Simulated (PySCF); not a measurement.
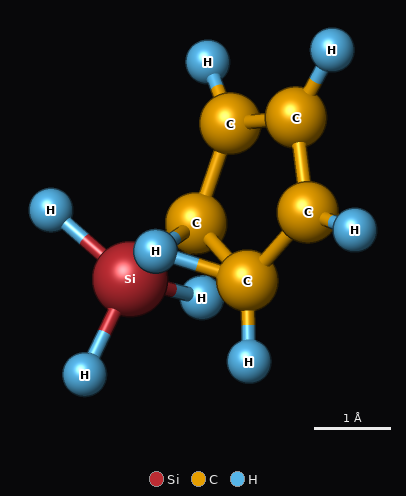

Figure 1. The starting structure (ball-and-stick view, seen at a tilt). Bond lengths as drawn: C–C 1.38 to 1.50 Å, C–H 1.07 to 1.28 Å, C–Si 1.87 Å and H–Si 1.46 to 1.47 Å.

## C5H8Si: saddle-point search

The run: saddle-point search of C5H8Si. Method and program: PBE0-D3(BJ)/def2-SVP saddle search from the GFN2-xTB point and Hessian, gas phase (PySCF 2.14.0).

Input:
```
{"job": {"xc": "PBE0", "basis": "def2-SVP", "kind": "refine"}, "charge": 0, "multiplicity": 1}
Si     2.182183    -0.106404     0.351616
C      0.359182     0.086318    -0.022946
C     -0.499905     1.117134     0.406389
C     -1.815564     0.747106     0.203129
C     -1.864347    -0.531288    -0.344164
C     -0.562149    -0.990158    -0.529387
H      2.854311     1.181176     0.164169
H      2.366650    -0.578019     1.724752
H      2.730278    -1.090545    -0.589385
H      0.106200    -0.169533    -1.249502
H     -0.164181     2.049621     0.822200
H     -2.674641     1.353401     0.429959
H     -2.757028    -1.074591    -0.595589
H     -0.260989    -1.994218    -0.771241
```

The first line tells a small driver script what to run in PySCF; the rest is the geometry in Å.

Hardware: 1 CPU thread, shared host.

Command:
```bash
OMP_NUM_THREADS=1 python <driver script> task.json out
```

Log:
```
step      E/eV     max force
  0    -13175.13600   0.8083
  1    -13175.21980   0.1696
  2    -13175.22188   0.0779
  3    -13175.22034   0.1277
  4    -13175.22240   0.0137
```

Trajectory as extended XYZ (Å, eV, eV/Å), 5 frames, from step=0 to step=4:
```
14
Properties=species:S:1:pos:R:3:forces:R:3 step=0 energy=-13175.13600
Si    2.1822   -0.1064    0.3516   -0.7510   0.0480  -0.2950
C     0.3592    0.0863   -0.0229    0.1490  -0.4910   0.2350
C    -0.4999    1.1171    0.4064    0.3070   0.0530  -0.0610
C    -1.8156    0.7471    0.2031   -0.1790  -0.1970   0.1970
C    -1.8643   -0.5313   -0.3442   -0.0820   0.0920  -0.1170
C    -0.5621   -0.9902   -0.5294    0.2190   0.1720   0.6430
H     2.8543    1.1812    0.1642    0.3020   0.4720  -0.0110
H     2.3666   -0.5780    1.7248    0.1380  -0.1850   0.5380
H     2.7303   -1.0905   -0.5894    0.2630  -0.3630  -0.2960
H     0.1062   -0.1695   -1.2495    0.0680   0.2010  -0.5840
H    -0.1642    2.0496    0.8222    0.1880   0.5620   0.1350
H    -2.6746    1.3534    0.4300   -0.4590   0.3650   0.0720
H    -2.7570   -1.0746   -0.5956   -0.4480  -0.2910  -0.2160
H    -0.2610   -1.9942   -0.7712    0.2860  -0.4380  -0.2390
14
Properties=species:S:1:pos:R:3:forces:R:3 step=1 energy=-13175.21980
Si    2.1744   -0.1147    0.3437   -0.0420   0.0120   0.0130
C     0.3502    0.0784   -0.0010    0.0350  -0.0830  -0.0990
C    -0.5038    1.1341    0.3987    0.1180   0.0960   0.0750
C    -1.8300    0.7510    0.2111   -0.1010   0.0510   0.0260
C    -1.8783   -0.5377   -0.3282   -0.0870  -0.0670   0.0070
C    -0.5642   -1.0016   -0.4807    0.1410   0.0140  -0.0300
H     2.8576    1.2058    0.2419    0.0180   0.0480  -0.0060
H     2.4059   -0.6687    1.7096   -0.0010  -0.0210   0.0410
H     2.7662   -1.0580   -0.6506    0.0110  -0.0260  -0.0410
H     0.0918   -0.1785   -1.2610   -0.0240  -0.0260   0.0900
H    -0.1629    2.1008    0.7668    0.0210   0.0380  -0.0060
H    -2.6971    1.3826    0.4024   -0.0490   0.0400  -0.0040
H    -2.7741   -1.0881   -0.6061   -0.0600  -0.0360  -0.0400
H    -0.2356   -2.0055   -0.7465    0.0210  -0.0390  -0.0260
14
Properties=species:S:1:pos:R:3:forces:R:3 step=2 energy=-13175.22188
Si    2.1759   -0.1139    0.3455   -0.0060  -0.0120  -0.0220
C     0.3510    0.0739    0.0010    0.0000   0.0020   0.0570
C    -0.5002    1.1353    0.3999    0.0090  -0.0040  -0.0200
C    -1.8305    0.7539    0.2106   -0.0100  -0.0050   0.0110
C    -1.8813   -0.5412   -0.3216    0.0100   0.0150  -0.0130
C    -0.5642   -1.0072   -0.4735   -0.0220  -0.0080   0.0510
H     2.8490    1.2164    0.2586   -0.0040  -0.0090   0.0070
H     2.4104   -0.6896    1.7051   -0.0030   0.0060  -0.0120
H     2.7701   -1.0405   -0.6689   -0.0010   0.0150   0.0180
H     0.0858   -0.1868   -1.2469    0.0120   0.0210  -0.0740
H    -0.1548    2.1074    0.7534    0.0000  -0.0140  -0.0010
H    -2.6979    1.3917    0.3908    0.0070  -0.0040  -0.0040
H    -2.7782   -1.0882   -0.6108    0.0030   0.0000   0.0060
H    -0.2351   -2.0111   -0.7432    0.0050  -0.0020  -0.0030
14
Properties=species:S:1:pos:R:3:forces:R:3 step=3 energy=-13175.22034
Si    2.1766   -0.1130    0.3423    0.0660   0.0350   0.0290
C     0.3492    0.0564    0.0056   -0.0110   0.0130  -0.0980
C    -0.4908    1.1350    0.3830   -0.0340  -0.0580  -0.0040
C    -1.8256    0.7644    0.2005    0.0550  -0.0380  -0.0410
C    -1.8878   -0.5403   -0.3095    0.0360   0.0330   0.0320
C    -0.5754   -1.0244   -0.4471   -0.0110   0.1100  -0.0640
H     2.8029    1.2490    0.3375   -0.0310  -0.1140  -0.0010
H     2.4159   -0.7576    1.6730    0.0100   0.0260  -0.0580
H     2.8125   -0.9639   -0.7173   -0.0400   0.0480   0.0620
H     0.0824   -0.2154   -1.2457   -0.0070  -0.0250   0.1090
H    -0.1314    2.1061    0.7201    0.0010   0.0400   0.0110
H    -2.6856    1.4170    0.3597   -0.0040  -0.0070   0.0160
H    -2.7891   -1.0814   -0.5928   -0.0270  -0.0200   0.0010
H    -0.2537   -2.0318   -0.7090   -0.0030  -0.0440   0.0070
14
Properties=species:S:1:pos:R:3:forces:R:3 step=4 energy=-13175.22240
Si    2.1748   -0.1133    0.3449   -0.0020  -0.0030   0.0010
C     0.3508    0.0710   -0.0024    0.0000  -0.0050   0.0060
C    -0.4966    1.1376    0.3887   -0.0050   0.0050  -0.0030
C    -1.8284    0.7577    0.2065    0.0110  -0.0040   0.0010
C    -1.8830   -0.5413   -0.3152    0.0030   0.0060  -0.0010
C    -0.5676   -1.0117   -0.4652    0.0060  -0.0010   0.0040
H     2.8354    1.2241    0.2985    0.0000   0.0080   0.0000
H     2.4078   -0.7218    1.6897   -0.0040  -0.0010   0.0020
H     2.7863   -1.0067   -0.6862    0.0060  -0.0070  -0.0080
H     0.0835   -0.1975   -1.2512    0.0020   0.0000  -0.0060
H    -0.1470    2.1108    0.7340   -0.0020  -0.0030   0.0010
H    -2.6933    1.3989    0.3825   -0.0110   0.0080   0.0020
H    -2.7816   -1.0895   -0.5960   -0.0050  -0.0020   0.0000
H    -0.2410   -2.0182   -0.7285    0.0000  -0.0010   0.0000
```

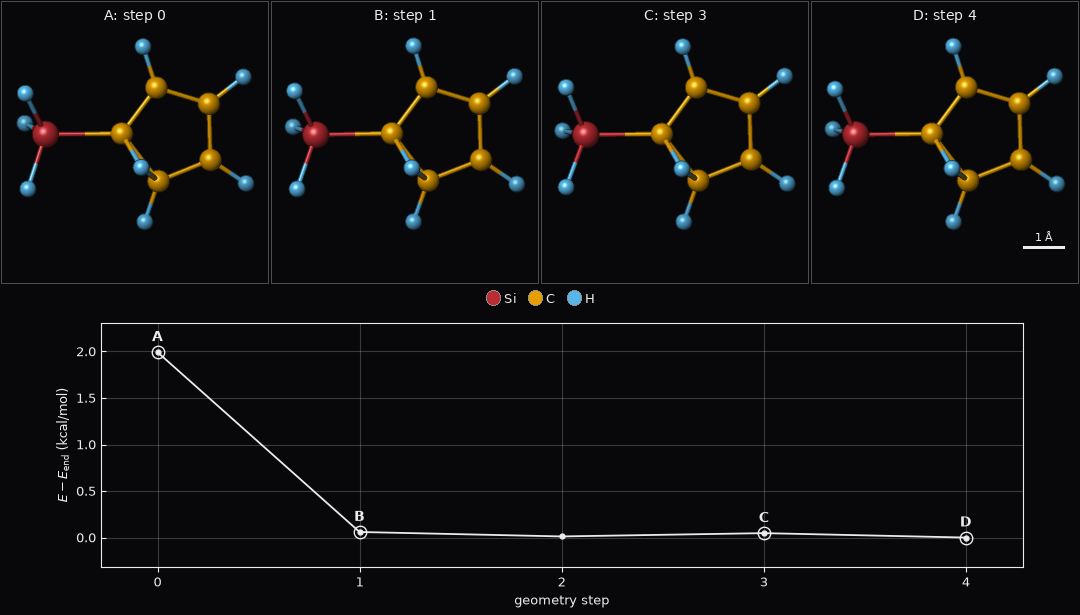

Figure 2. Frames of the saddle-point search (ball-and-stick view, seen on its broad side) above the curves, on which the letters mark them (steps are counted from 0).

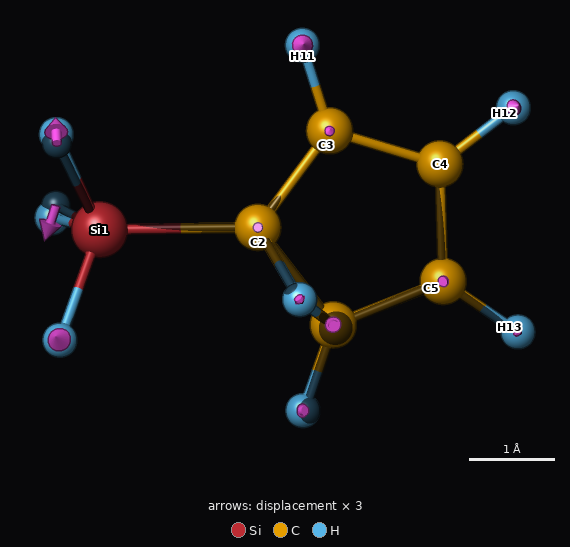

Figure 3. Start (faint) and end (solid) with the displacements as pink arrows, magnified 3 times (ball-and-stick view, seen on its broad side). The two geometries are laid on each other by the best rigid fit. Over 4 geometry steps the energy falls by 1.99 kcal/mol. The largest force component goes from 0.75 to 0.011 eV/Å. The largest move after the best rigid fit is that of H8, 0.15 Å. By element the largest moves are H 0.15 Å, C 0.07 Å, Si 0.01 Å. Among the contacts that change: Si1–H7 1.464 → 1.492 Å, Si1–H9 1.468 → 1.495 Å, C2–H10 1.278 → 1.305 Å, C3–H11 1.075 → 1.090 Å. Among the angles that change: H10–C6–H14 109.0° → 106.3°, C2–H10–C6 72.1° → 69.8°. (Atoms are counted from 1 in the order of the input.)

Results in brief:

- outcome: converged
- total energy: −484.180497 hartree
- wall time: 38 s
- peak memory: 0.56 GiB

Hardware: one thread of Arm Neoverse V2. The machine was shared with other jobs.
